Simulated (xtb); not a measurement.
## Run report: CH$_{2}$ClNSn (charge −1), energy and gradient calculation

The run: energy and gradient calculation of CH$_{2}$ClNSn, charge −1, multiplicity 2. Method and program: GFN-FF, ALPB solvent nitromethane (xtb 6.7.1).

The geometry is that of the parent species in another charge or spin state. The geometry comes from this level: PBE0-D4/def2-TZVP.

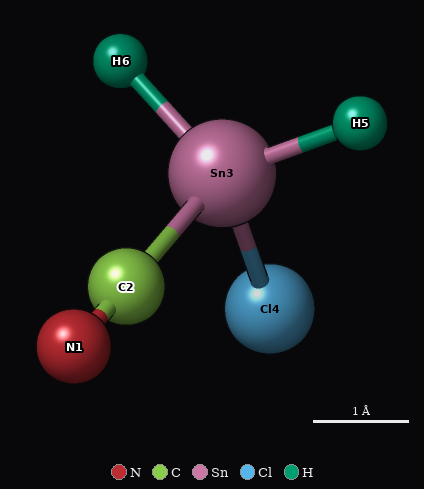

Fig. 1: The structure as given in the input (ball-and-stick view, seen at a tilt; atoms are numbered from 1 in the order of the input). Sticks mark near contacts. Bond lengths as drawn: Cl–Sn 2.31 Å, C–N 1.15 Å, C–Sn 2.11 Å and H–Sn 1.69 Å.

Key numbers:

```tsv
quantity	value
outcome	converged
total energy	−1.956823 hartree
dispersion energy	−0.003103 hartree
solvation energy	−0.080283 hartree
largest force	1.679 eV/Å
hardware	1 thread of Arm Neoverse V1, 24 GiB of memory available, shared host
peak memory	0.072 GiB
```

The input (coord):
```
$coord
      3.411333600174     -3.063435020631      2.036179899284  n
      1.974007909784     -1.674297346418      1.174086841230  c
     -0.600365989794      0.935414431690     -0.375677553576  sn
     -3.654730325026     -1.496474118091     -2.334567654363  cl
      0.921997376205      2.638435615203     -2.611790476845  h
     -1.972874074109      2.539224993660      2.024652569924  h
$end
```

Launch command:
```bash
xtb coord -c -1 --uhf 1 --grad --alpb nitromethane --gff --parallel 1 | tee coord.out
```

The program's output:
```
* xtb version 6.7.1
   ID    Z sym.   atoms
    1    7 n      1
    2    6 c      2
    3   50 sn     3
    4   17 cl     4
    5    1 h      5, 6

           -------------------------------------------------
          |                Calculation Setup                |
           -------------------------------------------------

          program call               : xtb coord -c -1 --uhf 1 --grad --alpb nitromethane --gff --parallel 1
          coordinate file            : coord
          omp threads                :                     1

          ==================== Thresholds ====================
          CN  :   150.00000
          rep :   500.00000
          disp:  2500.00000
          HB1 :   250.00000
          HB2 :   450.00000

          Pauling EN used:
          Z : 1  EN :  2.20
          Z : 6  EN :  2.55
          Z : 7  EN :  3.04
          Z :17  EN :  3.16
          Z :50  EN :  1.96
          electric field strengths (au): 0.000

           -------------------------------------------------
          |           Force Field Initialization            |
           -------------------------------------------------

          distances ...
          ----------------------------------------
          generating topology and atomic info file ...
          pair mat ...
          computing topology distances matrix with Floyd-Warshall algo ...
          making topology EEQ charges ...
          #fragments for EEQ constrain: 1
          ----------------------------------------
          generating topology and atomic info file ...
          pair mat ...
          computing topology distances matrix with Floyd-Warshall algo ...
          making topology EEQ charges ...
          #fragments for EEQ constrain: 1
          rings ...
          # BATM   6
          # H in HB   2

  atom   neighbors  erfCN metchar sp-hybrid imet pi  qest     coordinates
    1  n       1    0.98   0.00         1    0    1  -0.495    3.411334   -3.063435    2.036180
    2  c       2    1.91   0.00         1    0    1  -0.023    1.974008   -1.674297    1.174087
    3  sn      4    3.47   0.02         3    0    0   0.203   -0.600366    0.935414   -0.375678
    4  cl      1    0.97   0.00         0    0    0  -0.477   -3.654730   -1.496474   -2.334568
    5  h       1    0.96   0.01         0    0    0  -0.104    0.921997    2.638436   -2.611790
    6  h       1    0.96   0.01         0    0    0  -0.104   -1.972874    2.539225    2.024653

          #atoms :   6
          #bonds :   5
          #angl  :   7
          #tors  :   0
          #nmol  :   1
          #optfrag :   1
           -------------------------------------------------
          |                   G F N - F F                   |
          |          A general generic force-field          |
          |                  Version 1.0.3                  |
           -------------------------------------------------
      * Solvation model:               ALPB
        Solvent                        nitromethane
        Parameter file                 internal GFN-FF/ALPB
        Dielectric constant                3.6562E+01
        Reference state                gsolv [1 M gas/solution]
        Free energy shift                 -1.1528E-04 Eh      -7.2342E-02 kcal/mol
        Temperature                        2.9815E+02 K
        Density                            1.1400E+00 kg/L
        Solvent mass                       6.1040E+01 g/mol
        Interaction kernel             P16
        Born radius scaling (c1)           1.8228E+00
        Born radii integrator          GBOBC
        Born offset                        0.0000E+00 a0       0.0000E+00 AA
        H-bond correction              true
        Ion screening                  false
        Surface tension                    1.0000E-05 Eh       1.5569E+01 dyn/cm
        Grid points                               230 per atom
          Number of HB bonds (bound hydrogen)     6
          Number of HB bonds (unbound hydrogen)   0
          Number of XB bonds                      0

 E+G (total)                   0 d,  0 h,  0 min,  0.000 sec
 distance/D3 list               ...        0 min,  0.000 sec (  0.711%)
 non bonded repulsion           ...        0 min,  0.000 sec (  3.126%)
 dCN                            ...        0 min,  0.000 sec (  2.773%)
 EEQ energy and q               ...        0 min,  0.000 sec ( 11.742%)
 D3                             ...        0 min,  0.000 sec (  7.493%)
 EEQ gradient                   ...        0 min,  0.000 sec (  9.133%)
 bonds                          ...        0 min,  0.000 sec (  6.086%)
 bend and torsion               ...        0 min,  0.000 sec (  4.323%)
 bonded ATM                     ...        0 min,  0.000 sec (  1.926%)
 HB/XB (incl list setup)        ...        0 min,  0.000 sec ( 13.727%)
 GBSA                           ...        0 min,  0.000 sec ( 39.402%)

         :::::::::::::::::::::::::::::::::::::::::::::::::::::
         ::                     SUMMARY                     ::
         :::::::::::::::::::::::::::::::::::::::::::::::::::::
         :: total energy              -1.956823303543 Eh    ::
         :: total w/o Gsolv           -1.876539980500 Eh    ::
         :: w/o Gsasa/hb/shift        -1.950677528491 Eh    ::
         :: gradient norm              0.045308498333 Eh/a0 ::
         ::.................................................::
         :: bond energy               -0.740454564014 Eh    ::
         :: angle energy               0.001821318954 Eh    ::
         :: torsion energy             0.000000000000 Eh    ::
         :: repulsion energy           0.054082024436 Eh    ::
         :: electrostat energy        -1.189515987622 Eh    ::
         :: dispersion energy         -0.003103125122 Eh    ::
         :: HB energy                  0.000000000000 Eh    ::
         :: XB energy                  0.000000000000 Eh    ::
         :: bonded atm energy          0.000630352867 Eh    ::
         :: external energy            0.000000000000 Eh    ::
         :: -> Gsolv                  -0.080283323043 Eh    ::
         ::    -> Gborn               -0.074137547990 Eh    ::
         ::    -> Gsasa               -0.006013849298 Eh    ::
         ::    -> Ghb                 -0.000016641965 Eh    ::
         ::    -> Gshift              -0.000115283789 Eh    ::
         :: add. restraining           0.000000000000 Eh    ::
         :: total charge              -1.000000000000 e     ::
         :::::::::::::::::::::::::::::::::::::::::::::::::::::

           -------------------------------------------------
          |                Property Printout                |
           -------------------------------------------------

molecular dipole:
                 x           y           z       tot (Debye)
 q only:       -0.401       2.059      -0.181       5.351

           -------------------------------------------------
          | TOTAL ENERGY               -1.956823303543 Eh   |
          | GRADIENT NORM               0.045308498333 Eh/α |
           -------------------------------------------------
########################################################################
[WARNING] Runtime exception occurred
-1- gfnff_setup: Could not read topology file.
########################################################################

------------------------------------------------------------------------
------------------------------------------------------------------------
 total:
 *  cpu-time:     0 d,  0 h,  0 min,  0.003 sec
 * ratio c/w:     1.000 speedup
 SCF:
 *  cpu-time:     0 d,  0 h,  0 min,  0.000 sec
 * ratio c/w:     0.997 speedup
```

Standard error:
```
normal termination of xtb
```
